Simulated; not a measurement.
# A look at 58SiO₂–42ZnO (mol %) glass

A 58SiO₂–42ZnO (mol %) glass at 3.19 g/cm³. 67 atoms were held at 4000 K as a melt, then quenched to 300 K at 500 K/ps, with the pair potential of Pedone and co-workers (2006). After that the atoms were relaxed with PBE in the fixed cell. The frame is the periodic cell; solids at its faces reach over the edge.

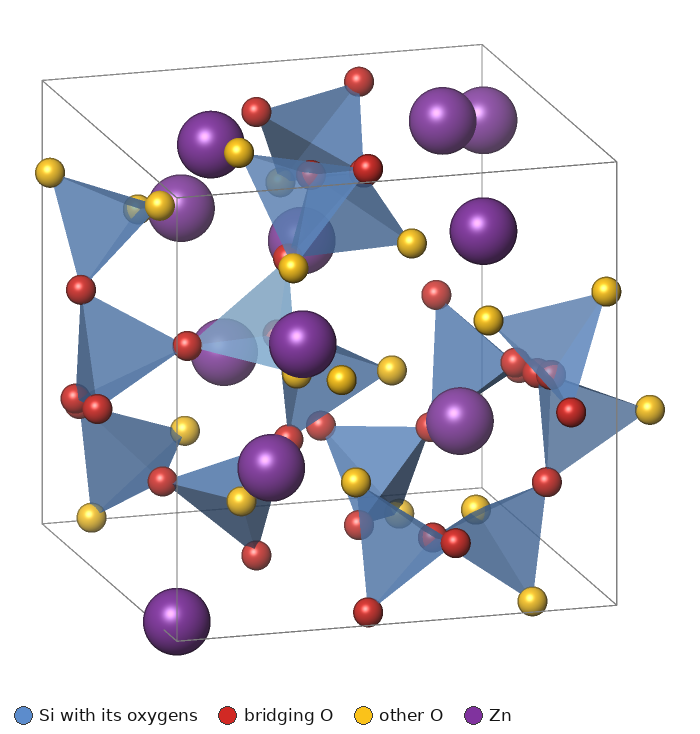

Each solid has a Si atom inside and that atom's oxygens at its corners. 20 of the 41 oxygens (red) bridge: they belong to two or more such atoms. The other 21 (yellow) don't. Neighbouring polyhedra share one corner each, never an edge. From a yellow oxygen the nearest Zn is 1.9 Å away on average, from a red one 2.9 Å: Zn sits where the network is cut.

Unless a measurement is named, the values are calculated.

Cost of the run (relaxation of atoms, PBE, Zn11Si15O41, 67 atoms, k-mesh 1×1×1, cutoff 420 eV): 41 s of wall time on 4 threads of Intel Xeon at 2.60GHz (Ice Lake), shared host.
